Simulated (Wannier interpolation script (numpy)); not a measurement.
# Spin Hall effect in a 1T ZrSe₂ monolayer

A single layer of ZrSe₂ in the 1T form, a = 3.806 Å in the plane, relaxed without spin–orbit coupling. Bands with spin–orbit coupling from PBE in the unnamed code were turned into Wannier functions on 4 × 4 × 1 k-points and interpolated to 160 × 160 × 1 for the sum, with Fermi occupations at 100 K. The spin points along the normal z, the current along x and the field along y; exchanging x and y turns the sign.

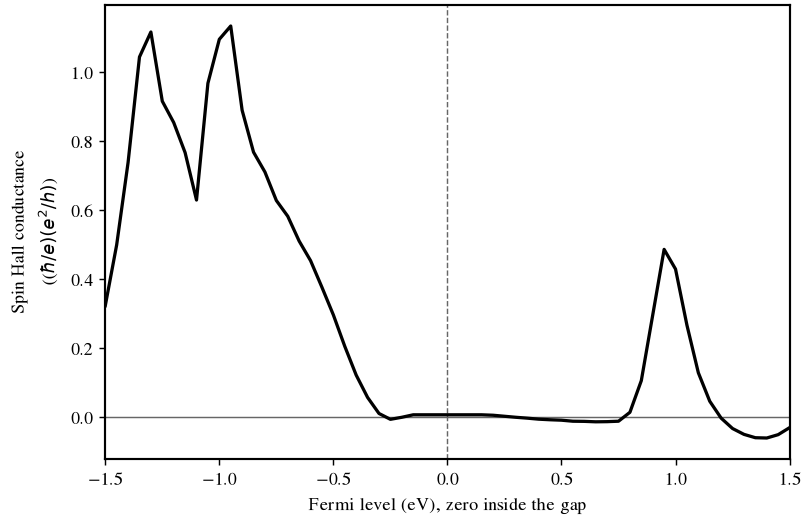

With the Fermi level in the gap the spin Hall conductance is practically zero. The curve lies farthest from zero at −0.95 eV, with 1.13 (ħ/e)(e²/h). Moving along the axis means filling or emptying the same bands, so it only hints at what an alloy would do. The sum holds the intrinsic contribution only, without scattering.

Values given without a source come from calculations.

Cost of the run (Wannier interpolation script, sums over meshes up to 160×160×1, PBE, spin-orbit, ZrSe2, 3 atoms, k-mesh 4×4×1, cutoff 420 eV): 5 s of wall time on 4 threads of Arm Neoverse V2, shared host. The earlier runs whose files it reads are not counted.
